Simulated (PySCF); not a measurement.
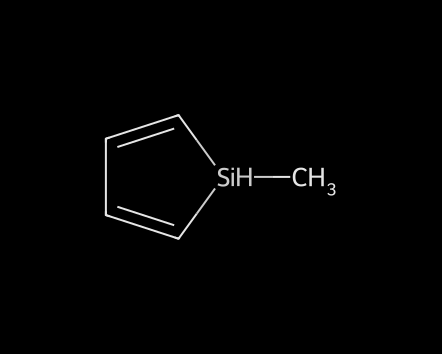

The drawing above gives the connectivity. The computed structure is the end point of a GFN2-xTB optimisation. No frequency run is at hand to confirm it as a minimum.

What does the molecule look like in three dimensions?

Formula C₅H₈Si. As SMILES it reads `C[SiH]1C=CC=C1`. Independent rings (smallest set): 1 of 5 members. Among its groups: alkene, Si–H bond. Coordination, clear cases only: 1 C tetrahedral; 4 C trigonal planar.

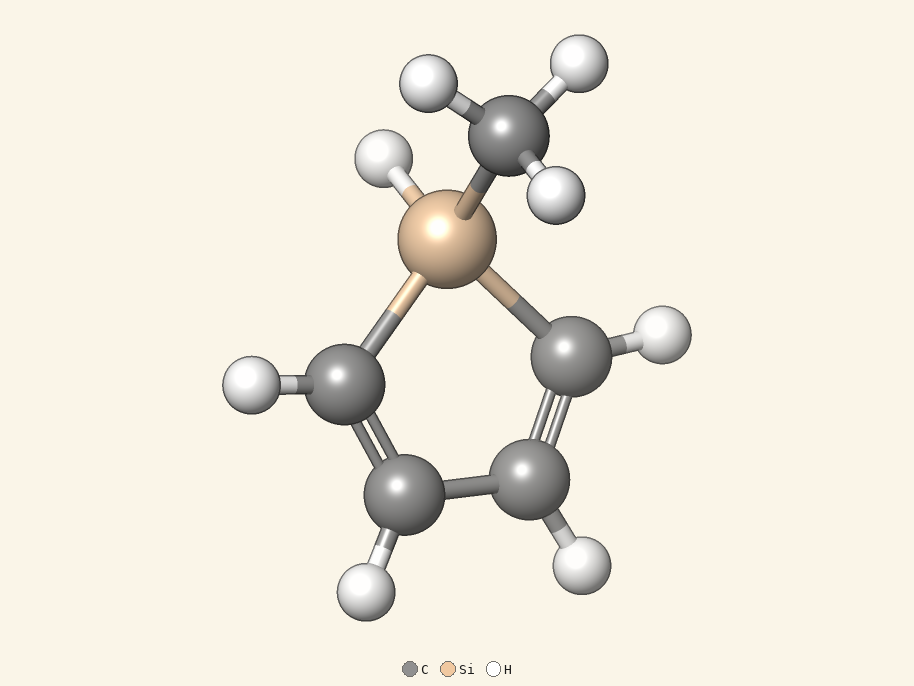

The TDDFT CAM-B3LYP/def2-SVPD run behind this (14 atoms in its input) needed 45 s on one thread (processor not recorded).
